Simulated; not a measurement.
# ClGaH$_{2}$O···H$_{2}$: what the fields show

Input file:

```
crystal:
  periodic: [false, false, false]
  atoms:
    - { symbol: Ga, position_ang: [-0.148889, -0.259297, -0.024385] }
    - { symbol: Cl, position_ang: [0.187868, -0.578118, 2.148624] }
    - { symbol: O, position_ang: [1.317423, -0.449777, -1.043579] }
    - { symbol: H, position_ang: [2.117915, -0.654253, -0.523366] }
    - { symbol: H, position_ang: [-1.547031, 0.043917, -0.630375] }
    - { symbol: H, position_ang: [0.11558, 2.374188, 0.792736] }
    - { symbol: H, position_ang: [0.152734, 1.852642, 1.293845] }
basis:
  gaussian: { orbitals: def2-SVP }
hamiltonian:
  xc: pbe
  dispersion: d4
relax:
  f_tol: 0.03
  max_steps: 50
output:
  orbitals: {}
```

Command:

```sh
dft run input.yaml --threads 2 --pin off --max-ram 3072MiB --backend cpu --events-out ev --progress --plain --runs-dir out
```

The fields are those of the run's last geometry, not of the input's.

The calculation used RKS PBE-D4/def2-SVP.

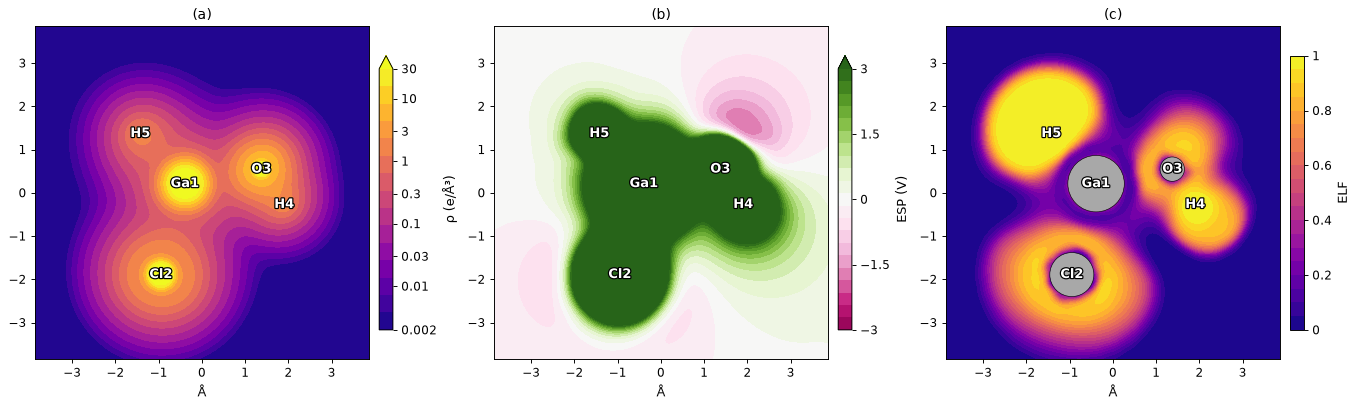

Figure 1. (a) total electron density; (b) molecular electrostatic potential; (c) ELF on the plane of atoms Cl2, Ga1 and O3. Grey discs cover the atomic cores in the ELF map.

**Read the bonding off the picture.**

The plane passes through Ga, Cl, O and H nuclei. Ga–O (1.79 Å): ρ at the midpoint is about 0.87 e/Å³; the ELF peaks at about 0.85 in the valence shell of O, 0.6 Å from its nucleus, and is about 0.25 at the midpoint. Ga–Cl (2.18 Å): ρ at the midpoint is about 0.64 e/Å³; the ELF peaks at about 0.85 in the valence shell of Cl, 0.8 Å from its nucleus, and is about 0.55 at the midpoint. O–H (0.98 Å): ρ at the midpoint is about 3.5 e/Å³; the ELF climbs to about 1 towards the hydrogen, as it does in any bond to H; an ordinary covalent bond to hydrogen. Ga–H (1.55 Å): ρ at the midpoint is about 1 e/Å³; the ELF climbs to about 1 towards the hydrogen. The ELF also peaks beside Cl2 and O3, away from the bonds: lone-pair regions. Outside the dense part of the complex the potential is most negative (−1.8 V) near O3.

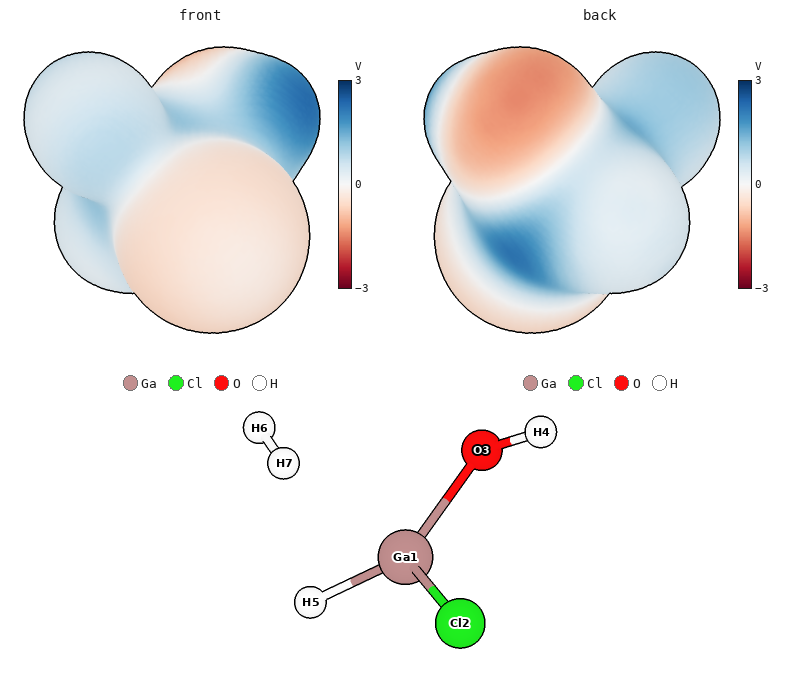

Figure 2. The molecular electrostatic potential painted on the density surface at 0.002 e/bohr³, seen from the front and from behind; the colour scale runs from red (negative) to blue (positive). The bare structure is drawn below in the same view.

**Describe the electrostatic potential map.**

The most negative region (about −1.4 V) lies over O3, the most positive (about +2.2 V) over Ga1 and H4. O3 is a likely acceptor of a hydrogen bond.

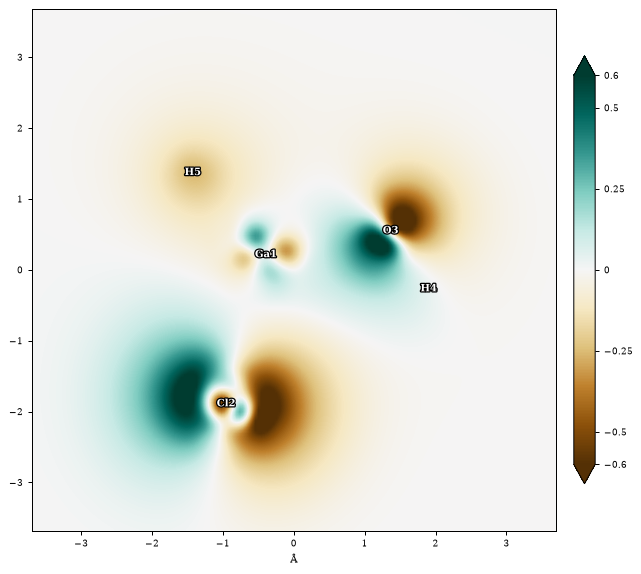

Figure 3. The HOMO−1 on the plane of atoms Ga1, O3 and H4 (values in Å⁻³ᐟ²; the overall sign is arbitrary).

**What is the character of this orbital?**

Its weight (Hirshfeld) is mainly on Cl2 (about 70 %), O3 (about 20 %) and Ga1 (about 5 %); largely a lone pair of Cl2. Its energy is −7.23 eV.

Run time: the PBE-D4/def2-SVP relaxation behind this (7 atoms in its input) needed 25 s (wall time) on 2 threads of Arm Neoverse N1, with a peak memory of 0.12 GiB. The host was shared with other jobs. The program was a development build.
